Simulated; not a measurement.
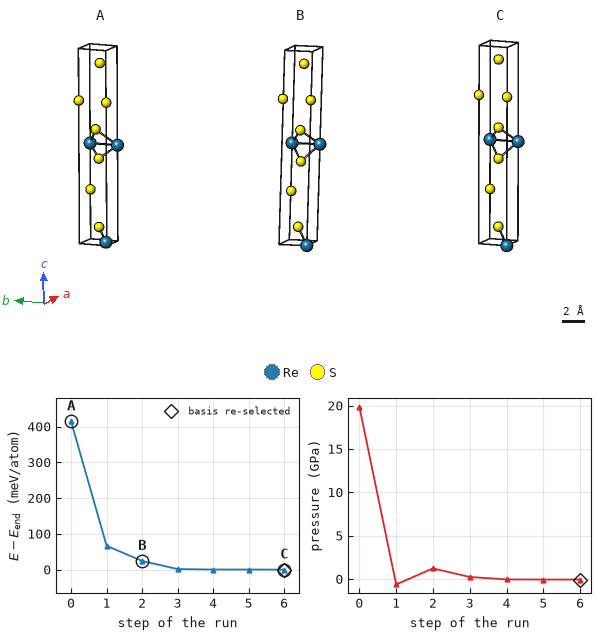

Frames of a relaxation of solid ReS3 (a generated structure, set up in P1) (coarse preliminary run), marked on the history of the run. The picture is a ball-and-stick view of the cell of the calculation, seen from a free direction.

Theory: DFT PBE, scalar-relativistic, plane waves, PAW. Set-up: plane-wave cutoff 420 eV; k-point mesh 8 × 8 × 2; occupations gaussian; smearing width 0.2 eV; no spin polarisation; cell and atoms relaxed; force threshold 0.025 eV/Å; at most 60 steps.

Describe the path.

The atom that moves furthest relative to the cell is a Re atom (0.35 Å along [−1 −2 −1]). Largest moves by element: Re 0.35 Å, S 0.34 Å. The volume changes by +5.9 %, with a 2.800 → 2.840 Å (+1.4 %), b 2.763 → 2.840 Å (+2.8 %), c 18.685 → 18.975 Å (+1.6 %), α 89.4° → 90.0°, β 90.8° → 90.1°, γ 90.8° → 90.0°. Some distances before and after: Re–S 2.094 → 2.500 Å, Re–S 2.883 → 2.499 Å, Re–S 2.854 → 2.500 Å, Re–S 2.227 → 2.499 Å. Bond angles that change, for instance: Re–S–Re 121.9° → 106.9°, Re–S–Re 121.0° → 106.9°, Re–S–Re 93.0° → 106.9°. The space group, which depends on the tolerance, stays P1 (No. 1). The energy falls by 414 meV per atom in 5 accepted moves (6 points after the start). The largest force component goes from 7.6 to 0.011 eV/Å. The pressure goes from 19.88 to −0.06 GPa. At 1 point the geometry stayed and the basis and grid were re-selected for the new cell (energy shift of 0.3 meV per atom at most each time). Cost: 6.2 min on 1 thread of Arm Neoverse V1 (shared host), peak memory 0.56 GiB. Energy changes below include the shifts from bases selected anew. From step 0 to 2: a Re atom moves most (0.32 Å), volume +3.7 %, energy −390 meV per atom. From step 2 to 6: an S atom moves most (0.18 Å), volume +2.1 %, energy −24.2 meV per atom.

```json
{"step": "0", "E − E(0), meV/atom": "0.00", "largest force component, eV/Å": "7.6289", "pressure, GPa": "19.88", "volume, Å³/atom": "18.064", "note": ""}
{"step": "1", "E − E(0), meV/atom": "-347.67", "largest force component, eV/Å": "2.2373", "pressure, GPa": "-0.62", "volume, Å³/atom": "18.892", "note": ""}
{"step": "2", "E − E(0), meV/atom": "-390.07", "largest force component, eV/Å": "0.4009", "pressure, GPa": "1.23", "volume, Å³/atom": "18.735", "note": ""}
{"step": "3", "E − E(0), meV/atom": "-412.79", "largest force component, eV/Å": "0.1239", "pressure, GPa": "0.24", "volume, Å³/atom": "19.448", "note": ""}
{"step": "4", "E − E(0), meV/atom": "-413.98", "largest force component, eV/Å": "0.0332", "pressure, GPa": "-0.04", "volume, Å³/atom": "19.106", "note": ""}
{"step": "5", "E − E(0), meV/atom": "-414.04", "largest force component, eV/Å": "0.0112", "pressure, GPa": "-0.06", "volume, Å³/atom": "19.134", "note": ""}
{"step": "6", "E − E(0), meV/atom": "-414.30", "largest force component, eV/Å": "0.0114", "pressure, GPa": "-0.06", "volume, Å³/atom": "19.134", "note": "same geometry, new basis"}
```
